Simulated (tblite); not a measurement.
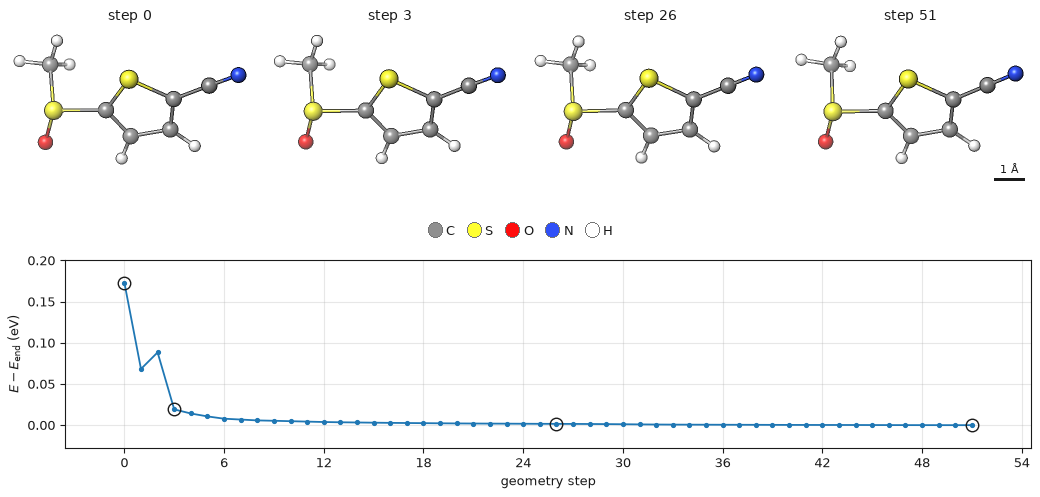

Frames of a relaxation of C$_{6}$H$_{5}$NOS$_{2}$, marked on the history of the run. A ball-and-stick model, seen at a tilt.

Level of theory: GFN2-xTB geometry optimisation, gas phase (tblite 0.8.0). 

### What happens along the run?

The largest move after the best rigid fit is that of an H atom, 0.14 Å. By element the largest moves are H 0.14 Å, N 0.11 Å, C 0.07 Å, S 0.06 Å, O 0.03 Å. Some distances before and after: C–S 1.797 → 1.852 Å, O–S 1.493 → 1.457 Å, C–C 1.431 → 1.397 Å, C–S 1.693 → 1.725 Å. Bond angles that change, for instance: C–S–C 97.2° → 93.8°, C–C–S 123.1° → 120.8°, S–C–C 123.4° → 125.7°. After 51 geometry steps the energy has fallen by 0.173 eV. The run took 1.3 s on 1 thread of Intel(R) Xeon(R) Processor @ 2.50GHz, with other jobs on the host. From step 0 to 3: an S atom moves most (0.04 Å), energy −0.154 eV. From step 3 to 26: N and H atoms move most (0.06 Å), energy −0.018 eV. From step 26 to 51: an H atom moves most (0.08 Å), energy −0.002 eV.
